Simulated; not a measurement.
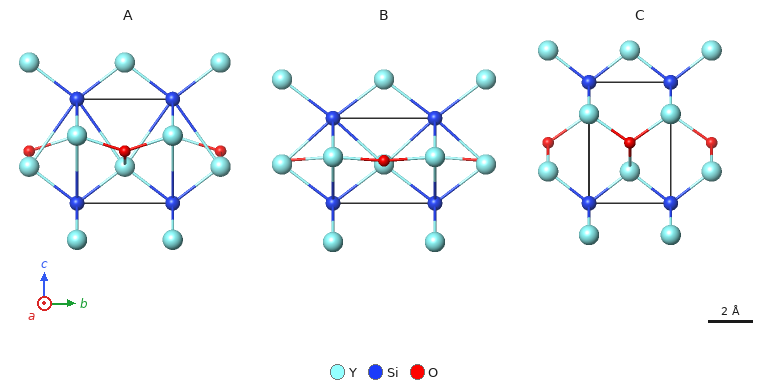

3 geometries from one relaxation of a crystal of Y2SiO (a generated structure, set up in P-4m2) (coarse preliminary run), in shuffled order. A ball-and-stick model of the cell of the calculation, seen along the a axis.

Computed with DFT PBE, scalar-relativistic, plane waves, PAW. Set-up: plane-wave cutoff 420 eV; k-point mesh 6 × 6 × 4; occupations gaussian; smearing width 0.1 eV; no spin polarisation; cell and atoms relaxed; force threshold 0.04 eV/Å; at most 70 steps.

Q: Order the frames from highest to lowest energy.

A: C, A, B. They are steps 0, 6, 15, at +4.096 eV per cell of the calculation, +0.777 eV per cell of the calculation relative to the last. After 13 accepted moves (15 points after the start) the energy has fallen by 4.096 eV per cell of the calculation. The largest force component goes from 5.1 to 0.0072 eV/Å. The pressure goes from 29.58 to −0.10 GPa. At 2 points the geometry stayed and the basis and grid were re-selected for the new cell (energy shift of 0.273 eV per cell of the calculation at most each time). The largest moves relative to the cell, 0.75 Å, are those of Y atoms. Si and O stay in place. The volume changes by +9.3 %, with a = b 3.723 → 4.644 Å (+24.7 %), c 5.508 → 3.871 Å (−29.7 %). Near-neighbour distances that change, for instance: Si–Y 4.467 → 3.133 Å, Si–Y 2.358 → 2.918 Å, Y–Y 3.710 → 3.301 Å, O–Y 2.275 → 2.328 Å. New near contacts form: Si–Y (4.47 → 3.13 Å). Among the angles between lasting bonds that change: O–Y–O 109.9° → 171.7°, Y–O–Y 109.9° → 171.7°, Y–O–Y 109.3° → 90.3°. The space group stays P-4m2 (No. 115). The run took 2.2 min on 1 thread of AMD EPYC (Zen 3), on a shared host, peak memory 0.41 GiB.
